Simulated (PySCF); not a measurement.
Core-level calculation, with input and output: NSF3

NSF3, computed with delta-SCF UKS HF, pcX-2 on the ionised atom, pcseg-1 elsewhere, spin-free X2C (PySCF 2.14.0).

The run did not end well. Figures and captions count atoms from 1; the log counts them from 0 in places.

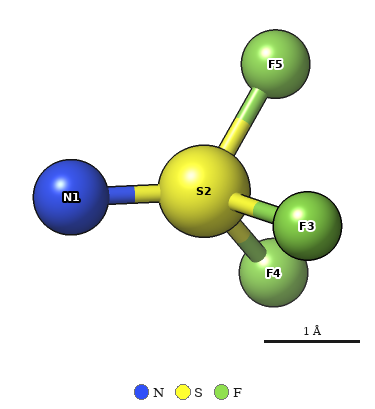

**Figure 1.** The structure (ball-and-stick view, seen at a tilt; atoms are numbered from 1 in the order of the input).

### Input file
```
{"job": {"kind": "xps", "xc": "HF"}, "charge": 0, "multiplicity": 1}
N     -1.211964    -0.364503    -0.268996
S     -1.320138     0.388157    -1.470670
F     -0.108290     0.588327    -2.481154
F     -2.339692     0.027553    -2.637501
F     -1.706089     1.931281    -1.500478
```

The first line tells a small driver script what to run in PySCF; the rest is the geometry in Å.

Machine: 1 CPU thread, shared host.

Launch command:
```bash
OMP_NUM_THREADS=1 python <driver script> task.json out
```

### The program's output
```
ground state, core basis on atom 0 (N), 105 functions
  cycle   1  E = -751.05834158  |g| = 9.06e-01
  cycle   2  E = -751.15876386  |g| = 6.04e-01
  cycle   3  E = -751.22868622  |g| = 1.02e-01
  cycle   4  E = -751.23090942  |g| = 3.46e-02
  cycle   5  E = -751.23131081  |g| = 1.35e-02
  cycle   6  E = -751.23137517  |g| = 3.26e-03
  cycle   7  E = -751.23138383  |g| = 8.74e-04
  cycle   8  E = -751.23138446  |g| = 2.47e-04
  E(ground) = -751.23138446 Eh
hole in N 1s of atom 0
  cycle   1  E = -735.59450285  |g| = 1.83e+00
  cycle   2  E = -735.86219100  |g| = 1.23e+00
[... 257 cycles left out ...]
  cycle  11  E = -725.76390247  |g| = 6.98e-03
  cycle  12  E = -725.76519327  |g| = 5.61e-03
  cycle  13  E = -725.76518271  |g| = 5.76e-03
  cycle  14  E = -725.76576962  |g| = 4.25e-03
  cycle  15  E = -725.76480162  |g| = 7.91e-03
  cycle  16  E = -725.76529547  |g| = 6.29e-03
  cycle  17  E = -725.76571473  |g| = 3.54e-03
  cycle  18  E = -725.76583756  |g| = 8.33e-04
  cycle  19  E = -725.76583108  |g| = 1.23e-03
  cycle  20  E = -725.76584289  |g| = 4.98e-04
  E(ion) = -725.76584289 Eh   <S^2> = 0.9804   hole on atom = 1.000   binding energy = 694.134 eV
```

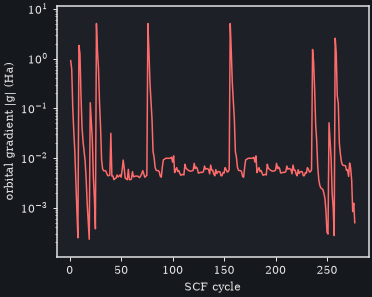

**Figure 2.** Convergence of the self-consistent field: orbital gradient |g| against the SCF cycle. All cycles printed in the log are drawn one after another.

### What the run reported

- outcome: not converged
- wall time: 23 s
- peak memory: 0.42 GiB

### What went wrong

The run did not converge. At least one of its steps failed, so the values that rest on that step are not results. The core-hole state is spin-contaminated. Checks after the run noted: S1s on atom 1: valence filled by overlap, may be an excited ion; S1s on atom 1: not converged or hole moved.

Hardware used: one thread of Intel Xeon 6975P-C. The machine was shared with other jobs.
